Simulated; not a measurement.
Molecular dynamics of BSiH₅ClF (part 1 of 5)

- system: BSiH₅ClF
- method: RKS PBE/6-31G*

It belongs to a series of runs on one base structure; here: dynamics from the highest image of the converged band. Figures and captions count atoms from 1; the log counts them from 0 in places.

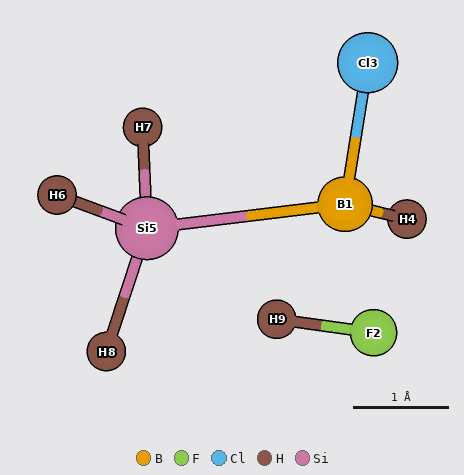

The input geometry (ball-and-stick view, seen at a tilt; atoms are numbered from 1 in the order of the input). Bond lengths as drawn: B–Cl 1.79 Å, B–H 1.20 Å, B–Si 2.15 Å, F–H 1.10 Å and H–Si 1.50 Å.

### The input
```yaml
crystal:
  periodic: [false, false, false]
  atoms:
    - { symbol: B, position_ang: [0.171677, 0.268412, 0.064931] }
    - { symbol: F, position_ang: [-0.176636, -0.553864, 1.512641] }
    - { symbol: Cl, position_ang: [1.685252, -0.37828, -0.627855] }
    - { symbol: H, position_ang: [-0.828721, 0.228418, -0.59499] }
    - { symbol: Si, position_ang: [0.4837, 2.277146, 0.770469] }
    - { symbol: H, position_ang: [1.795659, 2.515902, 1.454645] }
    - { symbol: H, position_ang: [0.500953, 2.908245, -0.588358] }
    - { symbol: H, position_ang: [-0.618068, 2.920836, 1.566436] }
    - { symbol: H, position_ang: [0.037483, 0.527084, 1.564583] }
basis:
  gaussian: { orbitals: "6-31G*" }
hamiltonian:
  xc: pbe
md:
  timestep: 0.5
  n_steps: 176
  ensemble: nve
  temperature: 300.0
  initial_velocities: maxwell_boltzmann
  seed: 6185
```

Run as:
```bash
dft run input.yaml --threads 1 --pin off --max-ram 2048MiB --backend cpu --events-out ev --progress --plain --runs-dir out
```

### Output
```
Engine: dft, x86_64-unknown-linux-gnu
Functional definition: PBE
  parameter kappa = 0.804
  parameter beta = 0.06672455060314922
  exchange = pbe_x(kappa = kappa, mu = beta*pi^2/3)
  correlation = pbe_c(beta = beta)
930 factors; their error is unknown
mean field evaluation 1: about -23858.8967 eV, gradient 2.1e1 eV
mean field evaluation 2: about -23858.9792 eV, gradient 2.3e1 eV
mean field evaluation 4: about -23860.1666 eV, gradient 2.5e0 eV
mean field evaluation 8: about -23860.1819 eV, gradient 3.6e-2 eV
mean field evaluation 16: about -23860.1166 eV, gradient 5.0e-5 eV
mean field -23860.11661079 eV, -876.8431124787 hartree, gradient 5.0e-5 eV, S^2 0.000000; 0 other end points of the search recorded, 0 dependent functions left out
the calculation of the forces begins
reference -23860.11664232 eV, -876.8431136375 hartree; 25, 25 occupied and 53, 53 virtual orbitals, 930 factors
md step     0: t =     0.00 fs  T =   300.0 K  F+E_penalty+E_count = -23860.11661079 eV  E_kin = 0.271446 eV  conserved = -23859.84516479 eV  (24 SCF iters)
these checks for a lower state are left out or cut short: starts, cluster_reference, orbital_swaps, neighbouring_geometries, increment
930 factors; their error is unknown
mean field -23860.11385374 eV, -876.8430111589 hartree, gradient 1.5e-5 eV, S^2 0.000000; 0 other end points of the search recorded, 0 dependent functions left out
the calculation of the forces begins
reference -23860.11388527 eV, -876.8430123178 hartree; 25, 25 occupied and 53, 53 virtual orbitals, 930 factors
md step     1: t =     0.50 fs  T =   297.0 K  F+E_penalty+E_count = -23860.11385374 eV  E_kin = 0.268724 eV  conserved = -23859.84512967 eV  (29 SCF iters)
[... from here on the SCF iterations and repeated set-up lines of each step are left out, up to the last step ...]
md step     2: t =     1.00 fs  T =   288.5 K  F+E_penalty+E_count = -23860.10612769 eV  E_kin = 0.261083 eV  conserved = -23859.84504493 eV  (29 SCF iters)
md step     3: t =     1.50 fs  T =   276.1 K  F+E_penalty+E_count = -23860.09475170 eV  E_kin = 0.249820 eV  conserved = -23859.84493148 eV  (30 SCF iters)
md step     4: t =     2.00 fs  T =   261.6 K  F+E_penalty+E_count = -23860.08151437 eV  E_kin = 0.236703 eV  conserved = -23859.84481101 eV  (29 SCF iters)
md step     5: t =     2.50 fs  T =   247.1 K  F+E_penalty+E_count = -23860.06832685 eV  E_kin = 0.223624 eV  conserved = -23859.84470327 eV  (29 SCF iters)
md step     6: t =     3.00 fs  T =   234.6 K  F+E_penalty+E_count = -23860.05690734 eV  E_kin = 0.212284 eV  conserved = -23859.84462348 eV  (29 SCF iters)
md step     7: t =     3.50 fs  T =   225.4 K  F+E_penalty+E_count = -23860.04853270 eV  E_kin = 0.203951 eV  conserved = -23859.84458127 eV  (29 SCF iters)
md step     8: t =     4.00 fs  T =   220.3 K  F+E_penalty+E_count = -23860.04387441 eV  E_kin = 0.199292 eV  conserved = -23859.84458226 eV  (29 SCF iters)
md step     9: t =     4.50 fs  T =   219.2 K  F+E_penalty+E_count = -23860.04291836 eV  E_kin = 0.198293 eV  conserved = -23859.84462516 eV  (29 SCF iters)
md step    10: t =     5.00 fs  T =   221.3 K  F+E_penalty+E_count = -23860.04498175 eV  E_kin = 0.200278 eV  conserved = -23859.84470366 eV  (29 SCF iters)
md step    11: t =     5.50 fs  T =   225.5 K  F+E_penalty+E_count = -23860.04882303 eV  E_kin = 0.204018 eV  conserved = -23859.84480509 eV  (30 SCF iters)
md step    12: t =     6.00 fs  T =   229.8 K  F+E_penalty+E_count = -23860.05285043 eV  E_kin = 0.207939 eV  conserved = -23859.84491095 eV  (29 SCF iters)
md step    13: t =     6.50 fs  T =   232.6 K  F+E_penalty+E_count = -23860.05541902 eV  E_kin = 0.210420 eV  conserved = -23859.84499894 eV  (29 SCF iters)
md step    14: t =     7.00 fs  T =   232.2 K  F+E_penalty+E_count = -23860.05518554 eV  E_kin = 0.210139 eV  conserved = -23859.84504694 eV  (30 SCF iters)
md step    15: t =     7.50 fs  T =   228.1 K  F+E_penalty+E_count = -23860.05145754 eV  E_kin = 0.206420 eV  conserved = -23859.84503774 eV  (30 SCF iters)
md step    16: t =     8.00 fs  T =   220.5 K  F+E_penalty+E_count = -23860.04444647 eV  E_kin = 0.199479 eV  conserved = -23859.84496720 eV  (25 SCF iters)
md step    17: t =     8.50 fs  T =   210.5 K  F+E_penalty+E_count = -23860.03531592 eV  E_kin = 0.190467 eV  conserved = -23859.84484922 eV  (29 SCF iters)
md step    18: t =     9.00 fs  T =   200.3 K  F+E_penalty+E_count = -23860.02595479 eV  E_kin = 0.181240 eV  conserved = -23859.84471442 eV  (30 SCF iters)
md step    19: t =     9.50 fs  T =   192.2 K  F+E_penalty+E_count = -23860.01849718 eV  E_kin = 0.173896 eV  conserved = -23859.84460119 eV  (29 SCF iters)
md step    20: t =    10.00 fs  T =   188.1 K  F+E_penalty+E_count = -23860.01472772 eV  E_kin = 0.170186 eV  conserved = -23859.84454177 eV  (30 SCF iters)
md step    21: t =    10.50 fs  T =   189.0 K  F+E_penalty+E_count = -23860.01558713 eV  E_kin = 0.171038 eV  conserved = -23859.84454955 eV  (29 SCF iters)
md step    22: t =    11.00 fs  T =   194.9 K  F+E_penalty+E_count = -23860.02096601 eV  E_kin = 0.176351 eV  conserved = -23859.84461492 eV  (30 SCF iters)
md step    23: t =    11.50 fs  T =   204.6 K  F+E_penalty+E_count = -23860.02984503 eV  E_kin = 0.185132 eV  conserved = -23859.84471272 eV  (30 SCF iters)
md step    24: t =    12.00 fs  T =   216.5 K  F+E_penalty+E_count = -23860.04068126 eV  E_kin = 0.195867 eV  conserved = -23859.84481389 eV  (29 SCF iters)
md step    25: t =    12.50 fs  T =   228.7 K  F+E_penalty+E_count = -23860.05186107 eV  E_kin = 0.206966 eV  conserved = -23859.84489552 eV  (30 SCF iters)
md step    26: t =    13.00 fs  T =   240.0 K  F+E_penalty+E_count = -23860.06206252 eV  E_kin = 0.217116 eV  conserved = -23859.84494636 eV  (29 SCF iters)
md step    27: t =    13.50 fs  T =   249.2 K  F+E_penalty+E_count = -23860.07045252 eV  E_kin = 0.225489 eV  conserved = -23859.84496387 eV  (30 SCF iters)
md step    28: t =    14.00 fs  T =   256.2 K  F+E_penalty+E_count = -23860.07673683 eV  E_kin = 0.231785 eV  conserved = -23859.84495150 eV  (29 SCF iters)
md step    29: t =    14.50 fs  T =   261.0 K  F+E_penalty+E_count = -23860.08111066 eV  E_kin = 0.236195 eV  conserved = -23859.84491557 eV  (29 SCF iters)
md step    30: t =    15.00 fs  T =   264.5 K  F+E_penalty+E_count = -23860.08415588 eV  E_kin = 0.239292 eV  conserved = -23859.84486397 eV  (29 SCF iters)
md step    31: t =    15.50 fs  T =   267.3 K  F+E_penalty+E_count = -23860.08670646 eV  E_kin = 0.241900 eV  conserved = -23859.84480681 eV  (29 SCF iters)
md step    32: t =    16.00 fs  T =   270.7 K  F+E_penalty+E_count = -23860.08968193 eV  E_kin = 0.244926 eV  conserved = -23859.84475577 eV  (28 SCF iters)
md step    33: t =    16.50 fs  T =   275.4 K  F+E_penalty+E_count = -23860.09389570 eV  E_kin = 0.249173 eV  conserved = -23859.84472301 eV  (29 SCF iters)
md step    34: t =    17.00 fs  T =   282.0 K  F+E_penalty+E_count = -23860.09986070 eV  E_kin = 0.255142 eV  conserved = -23859.84471838 eV  (27 SCF iters)
md step    35: t =    17.50 fs  T =   290.5 K  F+E_penalty+E_count = -23860.10763925 eV  E_kin = 0.262894 eV  conserved = -23859.84474529 eV  (29 SCF iters)
md step    36: t =    18.00 fs  T =   300.6 K  F+E_penalty+E_count = -23860.11679371 eV  E_kin = 0.271994 eV  conserved = -23859.84479939 eV  (28 SCF iters)
md step    37: t =    18.50 fs  T =   311.2 K  F+E_penalty+E_count = -23860.12646881 eV  E_kin = 0.281602 eV  conserved = -23859.84486722 eV  (29 SCF iters)
md step    38: t =    19.00 fs  T =   321.3 K  F+E_penalty+E_count = -23860.13560506 eV  E_kin = 0.290675 eV  conserved = -23859.84492987 eV  (29 SCF iters)
md step    39: t =    19.50 fs  T =   329.6 K  F+E_penalty+E_count = -23860.14323266 eV  E_kin = 0.298264 eV  conserved = -23859.84496858 eV  (29 SCF iters)
md step    40: t =    20.00 fs  T =   335.8 K  F+E_penalty+E_count = -23860.14876700 eV  E_kin = 0.303798 eV  conserved = -23859.84496944 eV  (28 SCF iters)
md step    41: t =    20.50 fs  T =   339.6 K  F+E_penalty+E_count = -23860.15222108 eV  E_kin = 0.307293 eV  conserved = -23859.84492817 eV  (28 SCF iters)
md step    42: t =    21.00 fs  T =   341.9 K  F+E_penalty+E_count = -23860.15425776 eV  E_kin = 0.309403 eV  conserved = -23859.84485460 eV  (29 SCF iters)
md step    43: t =    21.50 fs  T =   344.0 K  F+E_penalty+E_count = -23860.15603034 eV  E_kin = 0.311259 eV  conserved = -23859.84477133 eV  (29 SCF iters)
md step    44: t =    22.00 fs  T =   347.2 K  F+E_penalty+E_count = -23860.15882651 eV  E_kin = 0.314118 eV  conserved = -23859.84470841 eV  (28 SCF iters)
md step    45: t =    22.50 fs  T =   352.5 K  F+E_penalty+E_count = -23860.16360964 eV  E_kin = 0.318918 eV  conserved = -23859.84469130 eV  (28 SCF iters)
md step    46: t =    23.00 fs  T =   360.2 K  F+E_penalty+E_count = -23860.17063284 eV  E_kin = 0.325904 eV  conserved = -23859.84472892 eV  (28 SCF iters)
md step    47: t =    23.50 fs  T =   369.7 K  F+E_penalty+E_count = -23860.17930699 eV  E_kin = 0.334500 eV  conserved = -23859.84480724 eV  (29 SCF iters)
md step    48: t =    24.00 fs  T =   379.7 K  F+E_penalty+E_count = -23860.18841525 eV  E_kin = 0.343522 eV  conserved = -23859.84489372 eV  (28 SCF iters)
md step    49: t =    24.50 fs  T =   388.6 K  F+E_penalty+E_count = -23860.19660593 eV  E_kin = 0.351654 eV  conserved = -23859.84495173 eV  (29 SCF iters)
md step    50: t =    25.00 fs  T =   395.7 K  F+E_penalty+E_count = -23860.20294951 eV  E_kin = 0.357992 eV  conserved = -23859.84495731 eV  (29 SCF iters)
md step    51: t =    25.50 fs  T =   400.5 K  F+E_penalty+E_count = -23860.20730721 eV  E_kin = 0.362397 eV  conserved = -23859.84490991 eV  (28 SCF iters)
md step    52: t =    26.00 fs  T =   404.0 K  F+E_penalty+E_count = -23860.21035119 eV  E_kin = 0.365520 eV  conserved = -23859.84483097 eV  (28 SCF iters)
md step    53: t =    26.50 fs  T =   407.3 K  F+E_penalty+E_count = -23860.21325515 eV  E_kin = 0.368503 eV  conserved = -23859.84475168 eV  (26 SCF iters)
md step    54: t =    27.00 fs  T =   411.7 K  F+E_penalty+E_count = -23860.21723542 eV  E_kin = 0.372538 eV  conserved = -23859.84469696 eV  (28 SCF iters)
md step    55: t =    27.50 fs  T =   418.3 K  F+E_penalty+E_count = -23860.22317513 eV  E_kin = 0.378499 eV  conserved = -23859.84467640 eV  (28 SCF iters)
md step    56: t =    28.00 fs  T =   427.5 K  F+E_penalty+E_count = -23860.23147393 eV  E_kin = 0.386789 eV  conserved = -23859.84468466 eV  (28 SCF iters)
md step    57: t =    28.50 fs  T =   439.2 K  F+E_penalty+E_count = -23860.24211503 eV  E_kin = 0.397405 eV  conserved = -23859.84471009 eV  (28 SCF iters)
md step    58: t =    29.00 fs  T =   453.2 K  F+E_penalty+E_count = -23860.25482681 eV  E_kin = 0.410083 eV  conserved = -23859.84474335 eV  (28 SCF iters)
md step    59: t =    29.50 fs  T =   469.1 K  F+E_penalty+E_count = -23860.26920909 eV  E_kin = 0.424427 eV  conserved = -23859.84478184 eV  (28 SCF iters)
md step    60: t =    30.00 fs  T =   486.2 K  F+E_penalty+E_count = -23860.28476166 eV  E_kin = 0.439934 eV  conserved = -23859.84482811 eV  (29 SCF iters)
md step    61: t =    30.50 fs  T =   503.9 K  F+E_penalty+E_count = -23860.30083666 eV  E_kin = 0.455951 eV  conserved = -23859.84488553 eV  (28 SCF iters)
md step    62: t =    31.00 fs  T =   521.2 K  F+E_penalty+E_count = -23860.31658221 eV  E_kin = 0.471629 eV  conserved = -23859.84495363 eV  (27 SCF iters)
md step    63: t =    31.50 fs  T =   537.0 K  F+E_penalty+E_count = -23860.33095030 eV  E_kin = 0.485926 eV  conserved = -23859.84502466 eV  (27 SCF iters)
md step    64: t =    32.00 fs  T =   550.1 K  F+E_penalty+E_count = -23860.34281802 eV  E_kin = 0.497734 eV  conserved = -23859.84508377 eV  (27 SCF iters)
md step    65: t =    32.50 fs  T =   559.4 K  F+E_penalty+E_count = -23860.35122504 eV  E_kin = 0.506113 eV  conserved = -23859.84511167 eV  (27 SCF iters)
md step    66: t =    33.00 fs  T =   564.3 K  F+E_penalty+E_count = -23860.35567749 eV  E_kin = 0.510586 eV  conserved = -23859.84509161 eV  (27 SCF iters)
md step    67: t =    33.50 fs  T =   565.2 K  F+E_penalty+E_count = -23860.35640985 eV  E_kin = 0.511391 eV  conserved = -23859.84501846 eV  (27 SCF iters)
md step    68: t =    34.00 fs  T =   563.2 K  F+E_penalty+E_count = -23860.35446507 eV  E_kin = 0.509559 eV  conserved = -23859.84490608 eV  (27 SCF iters)
md step    69: t =    34.50 fs  T =   560.0 K  F+E_penalty+E_count = -23860.35148125 eV  E_kin = 0.506693 eV  conserved = -23859.84478843 eV  (27 SCF iters)
md step    70: t =    35.00 fs  T =   557.5 K  F+E_penalty+E_count = -23860.34918203 eV  E_kin = 0.504473 eV  conserved = -23859.84470875 eV  (27 SCF iters)
md step    71: t =    35.50 fs  T =   557.1 K  F+E_penalty+E_count = -23860.34873282 eV  E_kin = 0.504032 eV  conserved = -23859.84470052 eV  (27 SCF iters)
md step    72: t =    36.00 fs  T =   558.6 K  F+E_penalty+E_count = -23860.35024348 eV  E_kin = 0.505473 eV  conserved = -23859.84477015 eV  (27 SCF iters)
md step    73: t =    36.50 fs  T =   561.2 K  F+E_penalty+E_count = -23860.35267013 eV  E_kin = 0.507777 eV  conserved = -23859.84489347 eV  (27 SCF iters)
md step    74: t =    37.00 fs  T =   562.7 K  F+E_penalty+E_count = -23860.35417687 eV  E_kin = 0.509150 eV  conserved = -23859.84502717 eV  (27 SCF iters)
md step    75: t =    37.50 fs  T =   561.1 K  F+E_penalty+E_count = -23860.35278639 eV  E_kin = 0.507658 eV  conserved = -23859.84512800 eV  (28 SCF iters)
md step    76: t =    38.00 fs  T =   554.6 K  F+E_penalty+E_count = -23860.34702745 eV  E_kin = 0.501858 eV  conserved = -23859.84516966 eV  (28 SCF iters)
md step    77: t =    38.50 fs  T =   542.9 K  F+E_penalty+E_count = -23860.33633285 eV  E_kin = 0.491184 eV  conserved = -23859.84514867 eV  (28 SCF iters)
md step    78: t =    39.00 fs  T =   526.1 K  F+E_penalty+E_count = -23860.32109887 eV  E_kin = 0.476020 eV  conserved = -23859.84507867 eV  (28 SCF iters)
md step    79: t =    39.50 fs  T =   505.6 K  F+E_penalty+E_count = -23860.30247162 eV  E_kin = 0.457490 eV  conserved = -23859.84498210 eV  (28 SCF iters)
md step    80: t =    40.00 fs  T =   483.1 K  F+E_penalty+E_count = -23860.28199461 eV  E_kin = 0.437113 eV  conserved = -23859.84488142 eV  (28 SCF iters)
md step    81: t =    40.50 fs  T =   460.3 K  F+E_penalty+E_count = -23860.26125452 eV  E_kin = 0.416461 eV  conserved = -23859.84479314 eV  (28 SCF iters)
md step    82: t =    41.00 fs  T =   438.6 K  F+E_penalty+E_count = -23860.24161878 eV  E_kin = 0.396893 eV  conserved = -23859.84472587 eV  (28 SCF iters)
md step    83: t =    41.50 fs  T =   419.3 K  F+E_penalty+E_count = -23860.22410176 eV  E_kin = 0.379421 eV  conserved = -23859.84468066 eV  (29 SCF iters)
md step    84: t =    42.00 fs  T =   403.1 K  F+E_penalty+E_count = -23860.20934938 eV  E_kin = 0.364695 eV  conserved = -23859.84465466 eV  (28 SCF iters)
md step    85: t =    42.50 fs  T =   390.2 K  F+E_penalty+E_count = -23860.19768709 eV  E_kin = 0.353041 eV  conserved = -23859.84464582 eV  (29 SCF iters)
md step    86: t =    43.00 fs  T =   380.7 K  F+E_penalty+E_count = -23860.18915741 eV  E_kin = 0.344500 eV  conserved = -23859.84465702 eV  (29 SCF iters)
md step    87: t =    43.50 fs  T =   374.4 K  F+E_penalty+E_count = -23860.18348755 eV  E_kin = 0.338792 eV  conserved = -23859.84469548 eV  (29 SCF iters)
md step    88: t =    44.00 fs  T =   370.5 K  F+E_penalty+E_count = -23860.17999598 eV  E_kin = 0.335230 eV  conserved = -23859.84476573 eV  (29 SCF iters)
md step    89: t =    44.50 fs  T =   367.7 K  F+E_penalty+E_count = -23860.17753682 eV  E_kin = 0.332676 eV  conserved = -23859.84486114 eV  (29 SCF iters)
md step    90: t =    45.00 fs  T =   364.3 K  F+E_penalty+E_count = -23860.17461661 eV  E_kin = 0.329658 eV  conserved = -23859.84495882 eV  (29 SCF iters)
md step    91: t =    45.50 fs  T =   358.9 K  F+E_penalty+E_count = -23860.16975180 eV  E_kin = 0.324727 eV  conserved = -23859.84502475 eV  (29 SCF iters)
md step    92: t =    46.00 fs  T =   350.3 K  F+E_penalty+E_count = -23860.16197801 eV  E_kin = 0.316948 eV  conserved = -23859.84502979 eV  (26 SCF iters)
md step    93: t =    46.50 fs  T =   338.5 K  F+E_penalty+E_count = -23860.15128143 eV  E_kin = 0.306316 eV  conserved = -23859.84496540 eV  (30 SCF iters)
md step    94: t =    47.00 fs  T =   324.8 K  F+E_penalty+E_count = -23860.13871736 eV  E_kin = 0.293867 eV  conserved = -23859.84485036 eV  (29 SCF iters)
md step    95: t =    47.50 fs  T =   311.0 K  F+E_penalty+E_count = -23860.12611401 eV  E_kin = 0.281390 eV  conserved = -23859.84472406 eV  (29 SCF iters)
md step    96: t =    48.00 fs  T =   299.3 K  F+E_penalty+E_count = -23860.11545841 eV  E_kin = 0.270827 eV  conserved = -23859.84463120 eV  (29 SCF iters)
md step    97: t =    48.50 fs  T =   291.3 K  F+E_penalty+E_count = -23860.10820870 eV  E_kin = 0.263605 eV  conserved = -23859.84460327 eV  (29 SCF iters)
md step    98: t =    49.00 fs  T =   287.5 K  F+E_penalty+E_count = -23860.10481225 eV  E_kin = 0.260167 eV  conserved = -23859.84464573 eV  (29 SCF iters)
md step    99: t =    49.50 fs  T =   287.2 K  F+E_penalty+E_count = -23860.10461506 eV  E_kin = 0.259877 eV  conserved = -23859.84473820 eV  (29 SCF iters)
md step   100: t =    50.00 fs  T =   288.8 K  F+E_penalty+E_count = -23860.10617157 eV  E_kin = 0.261327 eV  conserved = -23859.84484423 eV  (29 SCF iters)
md step   101: t =    50.50 fs  T =   290.5 K  F+E_penalty+E_count = -23860.10780849 eV  E_kin = 0.262883 eV  conserved = -23859.84492583 eV  (29 SCF iters)
md step   102: t =    51.00 fs  T =   291.0 K  F+E_penalty+E_count = -23860.10821548 eV  E_kin = 0.263258 eV  conserved = -23859.84495773 eV  (29 SCF iters)
md step   103: t =    51.50 fs  T =   289.5 K  F+E_penalty+E_count = -23860.10684516 eV  E_kin = 0.261909 eV  conserved = -23859.84493574 eV  (30 SCF iters)
md step   104: t =    52.00 fs  T =   286.4 K  F+E_penalty+E_count = -23860.10398823 eV  E_kin = 0.259111 eV  conserved = -23859.84487689 eV  (30 SCF iters)
md step   105: t =    52.50 fs  T =   282.6 K  F+E_penalty+E_count = -23860.10051761 eV  E_kin = 0.255706 eV  conserved = -23859.84481121 eV  (30 SCF iters)
md step   106: t =    53.00 fs  T =   279.2 K  F+E_penalty+E_count = -23860.09743178 eV  E_kin = 0.252665 eV  conserved = -23859.84476704 eV  (29 SCF iters)
md step   107: t =    53.50 fs  T =   277.0 K  F+E_penalty+E_count = -23860.09542215 eV  E_kin = 0.250665 eV  conserved = -23859.84475743 eV  (28 SCF iters)
md step   108: t =    54.00 fs  T =   276.2 K  F+E_penalty+E_count = -23860.09466912 eV  E_kin = 0.249893 eV  conserved = -23859.84477574 eV  (28 SCF iters)
```

Time and hardware: the PBE/6-31G* dynamics run behind this (9 atoms in its input) took 7.5 min (wall time) on one thread of Intel Xeon Platinum 8259CL (Skylake/Cascade Lake), with a peak memory of 0.13 GiB. The host was shared, so the time is rough. The program was a development build.
